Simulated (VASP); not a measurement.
# Which magnetic order does linear Pd chain, spacing 2.395 A take?, part 2 of 3

Aim: compare collinear orders of linear Pd chain, spacing 2.395 A.

VASP 6.6.1, plane waves and PAW; the level of theory is named at each step.

So far. Step 2 (Magnetic order, start order fm, signs ++): The largest moment at the end is 0.68 μB, and the moments of the cell sum to 1.40 μB.

## (3) Magnetic order, start order AFM 1, signs +-

This step: LDA, DFT+U (Pd d 2 eV), spin-polarised, from moments of both signs; plane waves and PAW (Pd) (VASP 6.6.1).

INCAR reads:

```
SYSTEM = Pd
PREC = Normal
ENCUT = 350
EDIFF = 1E-06
NELM = 150
ISMEAR = 1
SIGMA = 0.1
LREAL = .FALSE.
ALGO = Normal
GGA = CA
NBANDS = 19
ISPIN = 2
MAGMOM = 1 -1
LDAU = .TRUE.
LDAUTYPE = 2
LDAUL = 2
LDAUU = 2
LDAUJ = 0
LDAUPRINT = 1
LASPH = .TRUE.
LMAXMIX = 4
LORBIT = 11
LWAVE = .FALSE.
LCHARG = .TRUE.
NCORE = 2
AMIX = 0.2
BMIX = 1E-04
AMIX_MAG = 0.8
BMIX_MAG = 1E-04
```

POSCAR reads:

```
Pd
1.0
   12.0000000000      0.0000000000      0.0000000000
    0.0000000000     12.0000000000      0.0000000000
    0.0000000000      0.0000000000      4.7900000000
Pd
2
Direct
    0.5000000000      0.5000000000      0.0000000000
    0.5000000000      0.5000000000      0.5000000000
```

KPOINTS reads:

```
Automatic mesh
0
Gamma
1 1 9
0 0 0
```

PAW data sets: Pd (LDA family, release 64).

The run is started by

```sh
$ mpirun -np 2 vasp_std
```

Output:

```text
[... set-up lines as in an earlier step ...]
 entering main loop
       N       E                     dE             d eps       ncg     rms          rms(c)
DAV:   1     0.152449838639E+03    0.15245E+03   -0.37353E+03   380   0.479E+02
DAV:   2     0.172224191688E+02   -0.13523E+03   -0.12659E+03   749   0.876E+01
DAV:   3    -0.388107655771E+01   -0.21103E+02   -0.20284E+02   436   0.563E+01
DAV:   4    -0.413877034068E+01   -0.25769E+00   -0.25731E+00   425   0.833E+00
DAV:   5    -0.414612838485E+01   -0.73580E-02   -0.73573E-02   430   0.137E+00    0.770E+00
DAV:   6    -0.426980750511E+01   -0.12368E+00   -0.23000E-01   398   0.415E+00    0.504E+00
DAV:   7    -0.428503624527E+01   -0.15229E-01   -0.68554E-02   380   0.248E+00    0.301E+00
DAV:   8    -0.427598701658E+01    0.90492E-02   -0.40500E-02   398   0.141E+00    0.102E+00
DAV:   9    -0.428138111364E+01   -0.53941E-02   -0.24139E-02   398   0.105E+00    0.633E-01
DAV:  10    -0.427829269841E+01    0.30884E-02   -0.71337E-03   392   0.525E-01    0.192E-01
DAV:  11    -0.427896558131E+01   -0.67288E-03   -0.81774E-04   392   0.188E-01    0.104E-01
DAV:  12    -0.427900807534E+01   -0.42494E-04   -0.24844E-04   398   0.824E-02    0.550E-02
DAV:  13    -0.427903048173E+01   -0.22406E-04   -0.24232E-05   396   0.383E-02    0.264E-02
DAV:  14    -0.427903840089E+01   -0.79192E-05   -0.22822E-05   401   0.295E-02    0.603E-03
DAV:  15    -0.427904021571E+01   -0.18148E-05   -0.19475E-06   373   0.772E-03    0.338E-03
DAV:  16    -0.427904044527E+01   -0.22956E-06   -0.15227E-07   260   0.202E-03
   1 F= -.42790404E+01 E0= -.42779684E+01  d E =-.321607E-02  mag=    -0.0000
```

The job ended after 17 s (2 MPI ranks of AMD EPYC 7R43, shared host; peak memory 0.32 GiB; 34 s of CPU time).

OUTCAR, selected parts (step 3):

```text
The static configuration has the point symmetry D_4h.

 Found      5 irreducible k-points:

   NELECT =      20.0000    total number of electrons

atom =   1  type =  1  l = 2

 onsite density matrix

spin component  1

  0.9463 -0.0000 -0.0000  0.0000 -0.0000
 -0.0000  0.8710  0.0000  0.0000 -0.0000
 -0.0000  0.0000  0.7989 -0.0000 -0.0000
  0.0000  0.0000 -0.0000  0.8710  0.0000
 -0.0000 -0.0000 -0.0000  0.0000  0.9464

spin component  2

  0.9463  0.0000 -0.0000 -0.0000  0.0000
  0.0000  0.8710 -0.0000 -0.0000  0.0000
 -0.0000 -0.0000  0.7991 -0.0000 -0.0000
 -0.0000 -0.0000 -0.0000  0.8710 -0.0000
  0.0000  0.0000 -0.0000 -0.0000  0.9464

 occupancies and eigenvectors

  o =  0.7989  v =  0.0000  0.0000 -1.0000 -0.0000 -0.0000  0.0000  0.0000  0.0000  0.0000  0.0000      0.0000  0.0000  0.0000  0.0000  0.0000  0.0000  0.0000  0.0000  0.0000  0.0000
  o =  0.7991  v =  0.0000  0.0000  0.0000  0.0000  0.0000  0.0000 -0.0000 -1.0000  0.0000  0.0000      0.0000  0.0000  0.0000  0.0000  0.0000  0.0000  0.0000  0.0000  0.0000  0.0000
  o =  0.8710  v =  0.0000  0.0000  0.0000  0.0000  0.0000  0.0000  0.4955 -0.0000 -0.8686 -0.0000      0.0000  0.0000  0.0000  0.0000  0.0000  0.0000  0.0000  0.0000  0.0000  0.0000
  o =  0.8710  v =  0.0000  0.0000  0.0000  0.0000  0.0000  0.0000 -0.8686  0.0000 -0.4955 -0.0000      0.0000  0.0000  0.0000  0.0000  0.0000  0.0000  0.0000  0.0000  0.0000  0.0000
  o =  0.8710  v =  0.0000  0.9996  0.0000 -0.0279  0.0000  0.0000  0.0000  0.0000  0.0000  0.0000      0.0000  0.0000  0.0000  0.0000  0.0000  0.0000  0.0000  0.0000  0.0000  0.0000
  o =  0.8710  v =  0.0000 -0.0279  0.0000 -0.9996 -0.0000  0.0000  0.0000  0.0000  0.0000  0.0000      0.0000  0.0000  0.0000  0.0000  0.0000  0.0000  0.0000  0.0000  0.0000  0.0000
  o =  0.9463  v =  0.0000  0.0000  0.0000  0.0000  0.0000  1.0000  0.0000  0.0000  0.0000  0.0000      0.0000  0.0000  0.0000  0.0000  0.0000  0.0000  0.0000  0.0000  0.0000  0.0000
  o =  0.9463  v =  1.0000  0.0000  0.0000  0.0000  0.0000  0.0000  0.0000  0.0000  0.0000  0.0000      0.0000  0.0000  0.0000  0.0000  0.0000  0.0000  0.0000  0.0000  0.0000  0.0000
  o =  0.9464  v =  0.0000  0.0000  0.0000  0.0000  0.0000  0.0000 -0.0000  0.0000 -0.0000  1.0000      0.0000  0.0000  0.0000  0.0000  0.0000  0.0000  0.0000  0.0000  0.0000  0.0000
  o =  0.9464  v =  0.0000 -0.0000 -0.0000  0.0000  1.0000  0.0000  0.0000  0.0000  0.0000  0.0000      0.0000  0.0000  0.0000  0.0000  0.0000  0.0000  0.0000  0.0000  0.0000  0.0000

atom =   2  type =  1  l = 2

 onsite density matrix

spin component  1

  0.9463  0.0000 -0.0000  0.0000  0.0000
  0.0000  0.8710 -0.0000 -0.0000 -0.0000
 -0.0000 -0.0000  0.7991  0.0000 -0.0000
  0.0000 -0.0000  0.0000  0.8710 -0.0000
  0.0000 -0.0000 -0.0000 -0.0000  0.9464

spin component  2

  0.9463 -0.0000  0.0000 -0.0000  0.0000
 -0.0000  0.8710  0.0000  0.0000  0.0000
  0.0000  0.0000  0.7989 -0.0000 -0.0000
 -0.0000  0.0000 -0.0000  0.8710  0.0000
  0.0000  0.0000 -0.0000  0.0000  0.9464

 occupancies and eigenvectors

  o =  0.7989  v =  0.0000  0.0000  0.0000  0.0000  0.0000  0.0000 -0.0000 -1.0000  0.0000  0.0000      0.0000  0.0000  0.0000  0.0000  0.0000  0.0000  0.0000  0.0000  0.0000  0.0000
  o =  0.7991  v =  0.0000 -0.0000 -1.0000 -0.0000 -0.0000  0.0000  0.0000  0.0000  0.0000  0.0000      0.0000  0.0000  0.0000  0.0000  0.0000  0.0000  0.0000  0.0000  0.0000  0.0000
  o =  0.8710  v =  0.0000  0.1060 -0.0000  0.9944 -0.0000  0.0000  0.0000  0.0000  0.0000  0.0000      0.0000  0.0000  0.0000  0.0000  0.0000  0.0000  0.0000  0.0000  0.0000  0.0000
  o =  0.8710  v =  0.0000  0.9944 -0.0000 -0.1060 -0.0000  0.0000  0.0000  0.0000  0.0000  0.0000      0.0000  0.0000  0.0000  0.0000  0.0000  0.0000  0.0000  0.0000  0.0000  0.0000
  o =  0.8710  v =  0.0000  0.0000  0.0000  0.0000  0.0000  0.0000 -0.9990  0.0000 -0.0436  0.0000      0.0000  0.0000  0.0000  0.0000  0.0000  0.0000  0.0000  0.0000  0.0000  0.0000
  o =  0.8710  v =  0.0000  0.0000  0.0000  0.0000  0.0000  0.0000 -0.0436  0.0000  0.9990 -0.0000      0.0000  0.0000  0.0000  0.0000  0.0000  0.0000  0.0000  0.0000  0.0000  0.0000
  o =  0.9463  v =  1.0000  0.0000  0.0000  0.0000  0.0000  0.0000  0.0000  0.0000  0.0000  0.0000      0.0000  0.0000  0.0000  0.0000  0.0000  0.0000  0.0000  0.0000  0.0000  0.0000
  o =  0.9463  v =  0.0000  0.0000  0.0000  0.0000  0.0000  1.0000  0.0000  0.0000  0.0000  0.0000      0.0000  0.0000  0.0000  0.0000  0.0000  0.0000  0.0000  0.0000  0.0000  0.0000
  o =  0.9464  v =  0.0000  0.0000 -0.0000  0.0000  1.0000  0.0000  0.0000  0.0000  0.0000  0.0000      0.0000  0.0000  0.0000  0.0000  0.0000  0.0000  0.0000  0.0000  0.0000  0.0000
  o =  0.9464  v =  0.0000  0.0000  0.0000  0.0000  0.0000  0.0000  0.0000  0.0000  0.0000  1.0000      0.0000  0.0000  0.0000  0.0000  0.0000  0.0000  0.0000  0.0000  0.0000  0.0000

 E-fermi :  -4.9766

 spin component 1
 k-point     1 :       0.0000    0.0000    0.0000
  band No.  band energies     occupation
    ...
      4      -6.7201      1.00000
      5      -6.7196      1.00000
      6      -5.9435      1.00000
      7      -5.9433      1.00000
      8      -5.5394      1.00000
      9      -4.8515     -0.03535
     10      -4.8515     -0.03535
     11      -4.7433     -0.00236
     12      -1.5632      0.00000
     13      -1.5632      0.00000
    ...

 k-point     2 :       0.0000    0.0000    0.1111
  band No.  band energies     occupation
    ...
      6      -5.9684      1.00000
      7      -5.9682      1.00000
      8      -5.4753      1.00000
      9      -5.0305      0.89090
     10      -5.0305      0.89090
     11      -4.8644     -0.03361
     12      -1.4044      0.00000
     13      -1.4044      0.00000
     14      -0.2118      0.00000
     15       0.4873      0.00000
    ...

 k-point     3 :       0.0000    0.0000    0.2222
  band No.  band energies     occupation
    ...
      7      -6.0393      1.00000
      8      -5.4829      1.00000
      9      -5.4829      1.00000
     10      -5.2816      1.00007
     11      -5.2292      1.00103
     12      -1.5217      0.00000
     13      -0.9926      0.00000
     14      -0.9926      0.00000
     15       0.7266      0.00000
     16       1.4238      0.00000
    ...

 k-point     4 :       0.0000    0.0000    0.3333
  band No.  band energies     occupation
    ...
      6      -6.1469      1.00000
      7      -6.1468      1.00000
      8      -6.0643      1.00000
      9      -6.0643      1.00000
     10      -5.8453      1.00000
     11      -4.9505      0.28725
     12      -2.7704      0.00000
     13      -0.4192      0.00000
     14      -0.4192      0.00000
     15       1.1255      0.00000
    ...

  Total       -0.3015499     -0.3015499     -3.0148960      0.0000000      0.0000000     -0.0000000
  in kB       -0.7004413     -0.7004413     -7.0030127      0.0000000      0.0000000     -0.0000000
  external PRESSURE =      -2.8012984 kB  Pullay stress =       0.0000000 kB

 POSITION                                       TOTAL-FORCE (eV/Angst)
 -----------------------------------------------------------------------------------
      6.00000      6.00000      0.00000         0.000000      0.000000      0.000000
      6.00000      6.00000      2.39500         0.000000      0.000000      0.000000
 -----------------------------------------------------------------------------------
    total drift:                                0.000000      0.000000      0.000000

  FREE ENERGIE OF THE ION-ELECTRON SYSTEM (eV)
  ---------------------------------------------------
  free  energy   TOTEN  =        -4.2790404453 eV

  energy  without entropy=       -4.2758243773  energy(sigma->0) =       -4.27796842

 total charge
# of ion       s       p       d       tot
------------------------------------------
    1        0.377   0.146   8.824   9.347
    2        0.377   0.146   8.824   9.347
--------------------------------------------------
tot          0.754   0.292  17.648  18.694

 magnetization (x)
# of ion       s       p       d       tot
------------------------------------------
    1       -0.000  -0.000  -0.000  -0.000
    2        0.000   0.000   0.000   0.000
--------------------------------------------------
tot          0.000   0.000   0.000   0.000

[... 8 parts as in an earlier step ...]

[... 3 further parts left out ...]
```

A U on the itinerant d states of such a compound is hard to justify; it moves the bands at the Fermi level.

Numbers from this step:

* electronic cycles: 16
* free energy (TOTEN): -4.279 eV
* energy at zero smearing: -4.278 eV
* Fermi energy: -4.977 eV

The spin moment in the PAW sphere vanishes on all atoms.

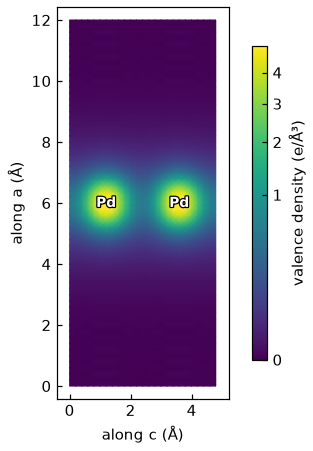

Valence density in the ca plane at fractional y = 0.500, with atoms of Pd within 0.2 Å of it. It is the smooth field of the valence electrons, not physical close to the nuclei. The map starts off the cell's origin, so that atoms lie inside it. The colour scale is stretched toward low values.

The largest moment at the end is 0.00 μB, and the moments of the cell sum to 0.00 μB.

## (4) No spin polarisation

This step: LDA, DFT+U (Pd d 2 eV); plane waves and PAW (Pd) (VASP 6.6.1).

A run without spin shows what magnetism as such gains.

INCAR, as its differences from that of step 3:

```diff
@@ -10,5 +10,3 @@
 GGA = CA
-NBANDS = 19
-ISPIN = 2
-MAGMOM = 1 -1
+NBANDS = 16
 LDAU = .TRUE.
@@ -23,3 +21,3 @@
 LWAVE = .FALSE.
-LCHARG = .TRUE.
+LCHARG = .FALSE.
 NCORE = 2
```

POSCAR is that of step 3.

KPOINTS is that of step 3.

The run is started by

```sh
$ mpirun -np 2 vasp_std
```

Output:

```text
[... set-up lines as in an earlier step ...]
 entering main loop
       N       E                     dE             d eps       ncg     rms          rms(c)
DAV:   1     0.155409067884E+03    0.15541E+03   -0.36892E+03   160   0.560E+02
DAV:   2     0.183925815228E+02   -0.13702E+03   -0.12458E+03   304   0.101E+02
DAV:   3    -0.406755679393E+01   -0.22460E+02   -0.21307E+02   184   0.680E+01
DAV:   4    -0.439848554370E+01   -0.33093E+00   -0.32712E+00   168   0.108E+01
DAV:   5    -0.440709366299E+01   -0.86081E-02   -0.86073E-02   192   0.167E+00    0.609E+00
DAV:   6    -0.431580192108E+01    0.91292E-01   -0.13450E-01   160   0.242E+00    0.476E+00
DAV:   7    -0.429832419382E+01    0.17478E-01   -0.12035E-01   160   0.204E+00    0.243E+00
DAV:   8    -0.446401639307E+01   -0.16569E+00   -0.93639E-01   160   0.693E+00    0.381E+00
DAV:   9    -0.427957045871E+01    0.18445E+00   -0.52828E-01   160   0.501E+00    0.545E-01
DAV:  10    -0.428208878920E+01   -0.25183E-02   -0.26125E-03   176   0.287E-01    0.631E-01
DAV:  11    -0.427883507830E+01    0.32537E-02   -0.82458E-03   160   0.657E-01    0.114E-01
DAV:  12    -0.427907456111E+01   -0.23948E-03   -0.63149E-04   160   0.163E-01    0.695E-02
DAV:  13    -0.427904003748E+01    0.34524E-04   -0.76501E-05   160   0.608E-02    0.208E-02
DAV:  14    -0.427904361669E+01   -0.35792E-05   -0.37323E-05   176   0.383E-02    0.201E-02
DAV:  15    -0.427904046368E+01    0.31530E-05   -0.16019E-06   120   0.944E-03    0.117E-02
DAV:  16    -0.427904011745E+01    0.34623E-06   -0.34647E-06   160   0.120E-02
   1 F= -.42790401E+01 E0= -.42779684E+01  d E =-.321527E-02
```

It took 7.4 s on 2 MPI ranks; peak memory 0.27 GiB; 14 s of CPU time.

Parts of OUTCAR (step 4):

```text
The static configuration has the point symmetry D_4h.

 Found      5 irreducible k-points:

   k-points           NKPTS =      5   k-points in BZ     NKDIM =      5   number of bands    NBANDS=     16

   NELECT =      20.0000    total number of electrons

atom =   1  type =  1  l = 2

 onsite density matrix

spin component  1

  0.9463  0.0000 -0.0000 -0.0000  0.0000
  0.0000  0.8710  0.0000 -0.0000  0.0000
 -0.0000  0.0000  0.7989  0.0000 -0.0000
 -0.0000 -0.0000  0.0000  0.8710  0.0000
  0.0000  0.0000 -0.0000  0.0000  0.9464

spin component  2

 occupancies and eigenvectors

  o =  0.7989  v =  0.0000 -0.0000 -1.0000 -0.0000 -0.0000  0.0000  0.0000  0.0000  0.0000  0.0000      0.0000  0.0000  0.0000  0.0000  0.0000  0.0000  0.0000  0.0000  0.0000  0.0000
  o =  0.7989  v =  0.0000  0.0000  0.0000  0.0000  0.0000  0.0000 -0.0000 -1.0000 -0.0000 -0.0000      0.0000  0.0000  0.0000  0.0000  0.0000  0.0000  0.0000  0.0000  0.0000  0.0000
  o =  0.8710  v =  0.0000  0.9533 -0.0000 -0.3020 -0.0000  0.0000  0.0000  0.0000  0.0000  0.0000      0.0000  0.0000  0.0000  0.0000  0.0000  0.0000  0.0000  0.0000  0.0000  0.0000
  o =  0.8710  v =  0.0000  0.0000  0.0000  0.0000  0.0000  0.0000  0.9533 -0.0000 -0.3020 -0.0000      0.0000  0.0000  0.0000  0.0000  0.0000  0.0000  0.0000  0.0000  0.0000  0.0000
  o =  0.8710  v =  0.0000  0.0000  0.0000  0.0000  0.0000  0.0000 -0.3020  0.0000 -0.9533  0.0000      0.0000  0.0000  0.0000  0.0000  0.0000  0.0000  0.0000  0.0000  0.0000  0.0000
  o =  0.8710  v =  0.0000 -0.3020  0.0000 -0.9533  0.0000  0.0000  0.0000  0.0000  0.0000  0.0000      0.0000  0.0000  0.0000  0.0000  0.0000  0.0000  0.0000  0.0000  0.0000  0.0000
  o =  0.9463  v =  1.0000  0.0000  0.0000  0.0000  0.0000  0.0000  0.0000  0.0000  0.0000  0.0000      0.0000  0.0000  0.0000  0.0000  0.0000  0.0000  0.0000  0.0000  0.0000  0.0000
  o =  0.9463  v =  0.0000  0.0000  0.0000  0.0000  0.0000  1.0000  0.0000  0.0000  0.0000  0.0000      0.0000  0.0000  0.0000  0.0000  0.0000  0.0000  0.0000  0.0000  0.0000  0.0000
  o =  0.9464  v =  0.0000  0.0000  0.0000  0.0000  0.0000  0.0000  0.0000 -0.0000  0.0000  1.0000      0.0000  0.0000  0.0000  0.0000  0.0000  0.0000  0.0000  0.0000  0.0000  0.0000
  o =  0.9464  v =  0.0000  0.0000 -0.0000  0.0000  1.0000  0.0000  0.0000  0.0000  0.0000  0.0000      0.0000  0.0000  0.0000  0.0000  0.0000  0.0000  0.0000  0.0000  0.0000  0.0000

atom =   2  type =  1  l = 2

 onsite density matrix

spin component  1

  0.9463 -0.0000 -0.0000 -0.0000 -0.0000
 -0.0000  0.8710  0.0000 -0.0000 -0.0000
 -0.0000  0.0000  0.7989  0.0000  0.0000
 -0.0000 -0.0000  0.0000  0.8710  0.0000
 -0.0000 -0.0000  0.0000  0.0000  0.9464

spin component  2

 occupancies and eigenvectors

  o =  0.7989  v =  0.0000  0.0000  1.0000 -0.0000 -0.0000  0.0000  0.0000  0.0000  0.0000  0.0000      0.0000  0.0000  0.0000  0.0000  0.0000  0.0000  0.0000  0.0000  0.0000  0.0000
  o =  0.7989  v =  0.0000  0.0000  0.0000  0.0000  0.0000  0.0000  0.0000  1.0000 -0.0000 -0.0000      0.0000  0.0000  0.0000  0.0000  0.0000  0.0000  0.0000  0.0000  0.0000  0.0000
  o =  0.8710  v =  0.0000 -0.9946  0.0000 -0.1035  0.0000  0.0000  0.0000  0.0000  0.0000  0.0000      0.0000  0.0000  0.0000  0.0000  0.0000  0.0000  0.0000  0.0000  0.0000  0.0000
  o =  0.8710  v =  0.0000  0.0000  0.0000  0.0000  0.0000  0.0000 -0.9946  0.0000 -0.1035  0.0000      0.0000  0.0000  0.0000  0.0000  0.0000  0.0000  0.0000  0.0000  0.0000  0.0000
  o =  0.8710  v =  0.0000 -0.1035  0.0000  0.9946  0.0000  0.0000  0.0000  0.0000  0.0000  0.0000      0.0000  0.0000  0.0000  0.0000  0.0000  0.0000  0.0000  0.0000  0.0000  0.0000
  o =  0.8710  v =  0.0000  0.0000  0.0000  0.0000  0.0000  0.0000 -0.1035  0.0000  0.9946  0.0000      0.0000  0.0000  0.0000  0.0000  0.0000  0.0000  0.0000  0.0000  0.0000  0.0000
  o =  0.9463  v =  1.0000  0.0000  0.0000  0.0000  0.0000  0.0000  0.0000  0.0000  0.0000  0.0000      0.0000  0.0000  0.0000  0.0000  0.0000  0.0000  0.0000  0.0000  0.0000  0.0000
  o =  0.9463  v =  0.0000  0.0000  0.0000  0.0000  0.0000  1.0000  0.0000  0.0000  0.0000  0.0000      0.0000  0.0000  0.0000  0.0000  0.0000  0.0000  0.0000  0.0000  0.0000  0.0000
  o =  0.9464  v =  0.0000  0.0000  0.0000  0.0000  0.0000  0.0000  0.0000  0.0000 -0.0000  1.0000      0.0000  0.0000  0.0000  0.0000  0.0000  0.0000  0.0000  0.0000  0.0000  0.0000
  o =  0.9464  v =  0.0000  0.0000  0.0000 -0.0000  1.0000  0.0000  0.0000  0.0000  0.0000  0.0000      0.0000  0.0000  0.0000  0.0000  0.0000  0.0000  0.0000  0.0000  0.0000  0.0000

 E-fermi :  -4.9764

 k-point     1 :       0.0000    0.0000    0.0000
  band No.  band energies     occupation
    ...
      4      -6.7198      2.00000
      5      -6.7193      2.00000
      6      -5.9432      2.00000
      7      -5.9430      2.00000
      8      -5.5392      2.00000
      9      -4.8513     -0.07071
     10      -4.8513     -0.07071
     11      -4.7430     -0.00471
     12      -1.5631      0.00000
     13      -1.5631      0.00000
    ...

 k-point     2 :       0.0000    0.0000    0.1111
  band No.  band energies     occupation
    ...
      6      -5.9681      2.00000
      7      -5.9679      2.00000
      8      -5.4751      2.00000
      9      -5.0303      1.78177
     10      -5.0303      1.78177
     11      -4.8641     -0.06731
     12      -1.4043      0.00000
     13      -1.4043      0.00000
     14      -0.2115      0.00000
     15       0.4873      0.00000
    ...

 k-point     3 :       0.0000    0.0000    0.2222
  band No.  band energies     occupation
    ...
      7      -6.0390      2.00000
      8      -5.4827      2.00000
      9      -5.4827      2.00000
     10      -5.2814      2.00014
     11      -5.2288      2.00208
     12      -1.5214      0.00000
     13      -0.9925      0.00000
     14      -0.9925      0.00000
     15       0.7266      0.00000
     16       1.4239      0.00000

 k-point     4 :       0.0000    0.0000    0.3333
  band No.  band energies     occupation
    ...
      7      -6.1465      2.00000
      8      -6.0641      2.00000
      9      -6.0641      2.00000
     10      -5.8450      2.00000
     11      -4.9503      0.57462
     12      -2.7701      0.00000
     13      -0.4191      0.00000
     14      -0.4191      0.00000
     15       1.1256      0.00000
     16       1.8229      0.00000

  Total       -0.3037568     -0.3037568     -3.0145716      0.0000000      0.0000000      0.0000000
  in kB       -0.7055676     -0.7055676     -7.0022592      0.0000000      0.0000000      0.0000000
  external PRESSURE =      -2.8044648 kB  Pullay stress =       0.0000000 kB

  FREE ENERGIE OF THE ION-ELECTRON SYSTEM (eV)
  ---------------------------------------------------
  free  energy   TOTEN  =        -4.2790401175 eV

  energy  without entropy=       -4.2758248425  energy(sigma->0) =       -4.27796836

[... 9 parts as in an earlier step ...]

[... 2 further parts left out ...]
```

This step gave:

| Quantity | Value |
| --- | --- |
| Fermi energy | -4.976 eV |

Energy at zero smearing: -4.27797 eV.

## (5) Summary

This step: collinear magnetic orders, LDA, DFT+U (Pd d 2 eV); plane waves and PAW (VASP 6.6.1).

Derived from the runs above.

This step gave:

| Item | Value |
| --- | --- |
| mean moment in the lowest run | 0.675 μB |

Orders, by row:

```
order  signs  energy above the lowest (meV/magnetic atom)  total moment (μB)  mean moment on carriers (μB)  gap on the mesh (eV)  signs at the end, of the atoms given a moment
   fm     ++                                            0              1.398                         0.675                     0                                             ++
afm 1     +-                                        50.98                  0                             0                     0                                             00
   nm                                               50.98                  0                             0                     0                                              -
```

[end of part 2 of 3]

[Lines on the potential files, build, host, timing and source positions are cut from VASP's logs without a mark.]

[Logs are printed without paths, hosts, clocks, repeated set-up lines and the standing remarks that a program may print on its own settings, such as how far it seeks lower states.]

[Hosts, paths, dates, database ids (printed as entryN), source tags and the programs' standing remarks are cut or masked in the printed files.]

[Runs that stopped without an error message from VASP are left out.]

[In band tables of VASP the shares of atoms and orbitals are scaled to a sum of 1 inside the atoms' spheres.]
